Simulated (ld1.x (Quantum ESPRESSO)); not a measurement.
# An ultrasoft potential for Ni, from input to tests

Do these settings give a usable potential? It is generated, then checked for transferability, scattering, ghosts and hardness.

Method: ld1.x (Quantum ESPRESSO) 7.5, PBEsol, scalar-relativistic.

## (1) Settings

Typed settings, in words:

```
element                 : nickel (Ni, Z = 28)
type                    : ultrasoft
frozen core             : [Ne]
valence charge          : 18
reference configuration : 3s2 3p6 3d8 4s2 4p0
partial waves           : 3s (bound): rcut 1.15, rcutus 1.20 bohr; 4s (bound): rcut 1.15, rcutus 1.20 bohr; 3p (bound): rcut 1.10, rcutus 1.25 bohr; 4p (bound, empty): rcut 1.10, rcutus 1.25 bohr; 3d (bound): rcut 0.65, rcutus 0.90 bohr; 3d channel at 1.65 Ry: rcut 0.65, rcutus 0.90 bohr
local potential         : all-electron potential smoothed inside 1.25 bohr (lloc = -1)
core correction         : a·sin(br)/r model core inside 0.90 bohr
augmentation charge     : PSQ, inside the norm-conserving radii
```

An earlier all-electron run gives the scale for the radii.

All-electron outer shells of the reference configuration (PBEsol, scalar-relativistic, ld1.x):

```csv
shell,level (eV),outermost node (bohr),outermost maximum (bohr)
2s,-980.86,0.07,0.21
2p,-844.17,–,0.16
3s,-110.78,0.30,0.64
3p,-71.25,0.27,0.65
3d,-8.90,–,0.63
4s,-5.66,0.92,2.24
4p,-1.19,1.00,3.14
```

## (2) Generation

Ni.in reads:

```
 &input
   title='Ni', zed=28., rel=1, dft='PBESOL', iswitch=3,
   config='[Ar] 3d8 4s2 4p0',
   nld=3, rlderiv=1.35, eminld=-10.0, emaxld=5.0, deld=0.04
 /
 &inputp
   pseudotype=3, tm=.true., lloc=-1, rcloc=1.25,
   nlcc=.true., rcore=0.90,
   which_augfun='PSQ', rmatch_augfun_nc=.true.,
   file_pseudopw='Ni.UPF', file_wfcaegen='ae.wfc', file_wfcncgen='nc.wfc', file_beta='beta', file_chi='chi', file_wfcusgen='us.wfc'
 /
6
3S  1  0   2.00   0.00  1.15  1.20  0.0
4S  2  0   2.00   0.00  1.15  1.20  0.0
3P  2  1   6.00   0.00  1.10  1.25  0.0
4P  3  1   0.00   0.00  1.10  1.25  0.0
3D  3  2   8.00   0.00  0.65  0.90  0.0
3D  3  2   0.00   1.65  0.65  0.90  0.0
 &test
   configts(1)='3s2 3p6 3d8 4s2 4p0'
 /
```

Run with:

```bash
ld1.x < Ni.in > Ni.out
```

The output, Ni.out (without the banner and most projector matrices):

```text
     Program LD1 v.7.5
     --------------------------- All-electron run ----------------------------

     Ni
     scalar relativistic calculation

     atomic number is 28.00
     dft =PBESOL   lsd =0 sic =0 latt =0  beta=0.20 tr2=1.0E-14
     Exchange-correlation= PBESOL
                           (   1   4  10   8   0   0   0)
     mesh =1195 r(mesh) =  98.77016 a.u. xmin = -7.00 dx = 0.01250
     1 Ry =  13.60569312 eV, c = 137.03599908

     n l     nl                  e(Ry)          e(Ha)          e(eV)
     1 0     1S 1( 2.00)      -603.0081      -301.5041     -8204.3437
     2 0     2S 1( 2.00)       -72.0919       -36.0459      -980.8602
     2 1     2P 1( 6.00)       -62.0452       -31.0226      -844.1684
     3 0     3S 1( 2.00)        -8.1420        -4.0710      -110.7772
     3 1     3P 1( 6.00)        -5.2371        -2.6186       -71.2545
     3 2     3D 1( 8.00)        -0.6542        -0.3271        -8.9004
     4 0     4S 1( 2.00)        -0.4162        -0.2081        -5.6621
     4 1     4P 1( 0.00)        -0.0876        -0.0438        -1.1922

     final scf error:  5.1E-15 reached in  39 iterations

     Etot =   -3038.473244 Ry,   -1519.236622 Ha,  -41340.534517 eV

     Ekin =    3080.334450 Ry,    1540.167225 Ha,   41910.085242 eV
     Encl =   -7295.645835 Ry,   -3647.822917 Ha,  -99262.318363 eV
     Eh   =    1300.641018 Ry,     650.320509 Ha,   17696.122551 eV
     Exc  =    -123.802877 Ry,     -61.901438 Ha,   -1684.423945 eV

     normalization and overlap integrals

     s(1S/1S) =  1.000000  <r> =   0.0541  <r2> =    0.0039  r(max) =   0.0353
     s(2S/2S) =  1.000000  <r> =   0.2451  <r2> =    0.0709  r(max) =   0.2055
     s(2P/2P) =  1.000000  <r> =   0.2154  <r2> =    0.0570  r(max) =   0.1641
     s(3S/3S) =  1.000000  <r> =   0.7406  <r2> =    0.6339  r(max) =   0.6410
     s(3P/3P) =  1.000000  <r> =   0.7790  <r2> =    0.7171  r(max) =   0.6491
     s(3D/3D) =  1.000000  <r> =   1.0113  <r2> =    1.3894  r(max) =   0.6252
     s(4S/4S) =  1.000000  <r> =   2.7945  <r2> =    9.1358  r(max) =   2.2374
     s(4P/4P) =  1.000000  <r> =   4.3319  <r2> =   22.9842  r(max) =   3.1355

     ------------------------ End of All-electron run ------------------------

     --------------------- Generating US pseudopotential ---------------------

      Generating local potential from pseudized AE potential:
      Matching radius rcloc =   1.2500

      Local pseudo, rcloc= 1.243 Estimated cut-off energy=    16.11 Ry

      Computing core charge for nlcc:

       r > 0.91 : true rho core
       r < 0.91 : rho core = a sin(br)/r    a=   0.02  b=   3.22

      Integrated core pseudo-charge :   0.01
      Wfc-us  3S rcutus= 1.213  Estimated cut-off energy=    36.69 Ry
      Wfc-us  4S rcutus= 1.213  Estimated cut-off energy=    74.62 Ry
      Wfc-us  3P rcutus= 1.243  Estimated cut-off energy=    54.20 Ry
      Wfc-us  4P rcutus= 1.243  Estimated cut-off energy=   100.19 Ry
      Wfc-us  3D rcutus= 0.898  Estimated cut-off energy=   140.46 Ry
      Wfc-us  3D rcutus= 0.898  Estimated cut-off energy=   150.55 Ry

     Q pseudized with Bessel functions
     Expected ecutrho=     942.1549 due to l1=  2   l2=  2

     ------------------- End of pseudopotential generation -------------------

     [... the all-electron block is printed once more ...]


     Computing logarithmic derivative in   1.34860
     Computing logarithmic derivative in   1.34860
     Computing the partial wave expansion
     R is outside the sphere for l=    0 j= 0.00
     R is outside the sphere for l=    0 j= 0.00
     R is outside the sphere for l=    1 j= 0.00
     R is outside the sphere for l=    1 j= 0.00
     R is outside the sphere for l=    2 j= 0.00
     R is outside the sphere for l=    2 j= 0.00

     ---------------------- Testing the pseudopotential ----------------------

     Ni
     scalar relativistic calculation

     atomic number is 28.00   valence charge is 18.00
     dft =PBESOL   lsd =0 sic =0 latt =0  beta=0.20 tr2=1.0E-14
     mesh =1195 r(mesh) =  98.77016 xmin = -7.00 dx = 0.01250

     n l     nl             e AE (Ry)        e PS (Ry)    De AE-PS (Ry)
     1 0     3S   1( 2.00)       -8.14198       -8.14190       -0.00007
     2 1     3P   1( 6.00)       -5.23711       -5.23704       -0.00007
     3 2     3D   1( 8.00)       -0.65417       -0.65414       -0.00003
     2 0     4S   1( 2.00)       -0.41616       -0.41614       -0.00001
     3 1     4P   1( 0.00)       -0.08762       -0.08762       -0.00001

     eps = 9.8E-15  iter = 12

     Etot =   -3038.473244 Ry,   -1519.236622 Ha,  -41340.534517 eV
     Etotps =  -345.409772 Ry,    -172.704886 Ha,   -4699.539362 eV

     Ekin =     140.603089 Ry,      70.301545 Ha,    1913.002483 eV
     Encl =    -737.546776 Ry,    -368.773388 Ha,  -10034.835102 eV
     Ehrt =     301.927716 Ry,     150.963858 Ha,    4107.935851 eV
     Ecxc =     -33.049578 Ry,     -16.524789 Ha,    -449.662411 eV
     (Ecc =      -0.002147 Ry,      -0.001073 Ha,      -0.029206 eV)
     Epseu=     -17.344224 Ry,      -8.672112 Ha,    -235.980183 eV

     ---------------------- End of pseudopotential test ----------------------
```

Run time: 3.2 s. Hardware: 1 thread of Neoverse-V1, shared host. This counts the later configuration tests of the new file too.

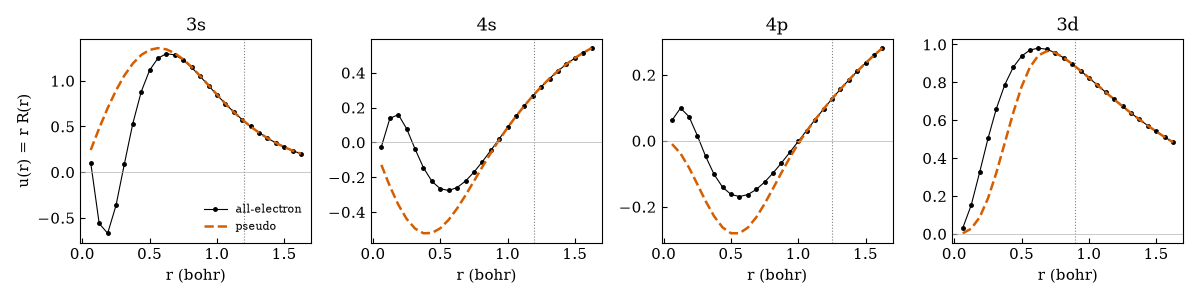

Bound waves of the atom and their pseudo partners (3s, 4s, 4p, 3d), with the matching radii dotted. The curves join 26 sampled radii, too few to resolve the innermost nodes.

[end of part 1 of 2]
